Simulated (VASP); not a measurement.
I-terminated Si(111): electronic bands.

Level of theory: PBEsol; plane waves and PAW (Si, H, I), in VASP 6.6.1. Run with PAW datasets (Si, H, I), PAW release PBE 64, 9×9×1 k-mesh, ENCUT 320 eV, ISMEAR 0, SIGMA 0.03 eV. The bulk edges are read on a mesh, so a band minimum between its points makes the gap too large and the affinity too small. Semilocal band edges put the valence top too high and the gap too small.

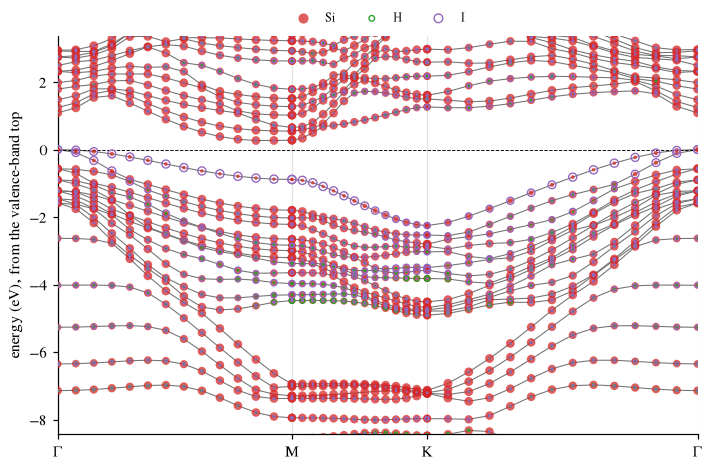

Electronic bands along the path; dots are coloured as in the legend, and their area grows with the weight.

What does this show?

The 48 valence electrons fill 24 bands exactly, which allows a gap. The path shows an indirect gap of 0.27 eV (valence top at Γ, conduction bottom between Γ and M). The least direct gap is 1.09 eV.

The electronic bands at the labelled points (eV, zero at the valence-band top; v1 is the highest filled band, c1 the lowest empty one):

| point | v4 | v3 | v2 | v1 | c1 | c2 | c3 | c4 |
| --- | --- | --- | --- | --- | --- | --- | --- | --- |
| Γ | -0.57 | -0.57 | 0.00 | 0.00 | 1.09 | 1.24 | 1.48 | 1.79 |
| M | -2.22 | -2.03 | -1.80 | -0.89 | 0.28 | 0.55 | 0.66 | 1.02 |
| K | -2.86 | -2.80 | -2.53 | -2.25 | 1.26 | 1.50 | 1.61 | 2.17 |
| Γ | -0.57 | -0.57 | 0.00 | 0.00 | 1.09 | 1.24 | 1.48 | 1.79 |

Wall times in the study that this comes from, which may hold more runs than are used here (VASP, PBEsol), all on 4 MPI ranks of AMD EPYC 7R43 (Zen 3), shared host:

| run | formula | atoms | k-mesh | cutoff | wall time |
| --- | --- | --- | --- | --- | --- |
| relaxation of atoms | Si10HI | 12 | 9×9×1 | 320 eV | 88 s |
| SCF and bands | Si10HI | 12 | 9×9×1 | 320 eV | 1.8 min |
| cell relaxation | Si | 2 | 6×6×6 | 350 eV | 5 s |
| SCF | Si | 2 | 14×14×14 | 320 eV | 6.2 s |

[Hosts, paths, dates, database ids (printed as entryN), source tags and the programs' standing remarks are cut or masked in the printed files.]

[Runs that stopped without an error message from VASP are left out.]

[In band tables of VASP the shares of atoms and orbitals are scaled to a sum of 1 inside the atoms' spheres.]
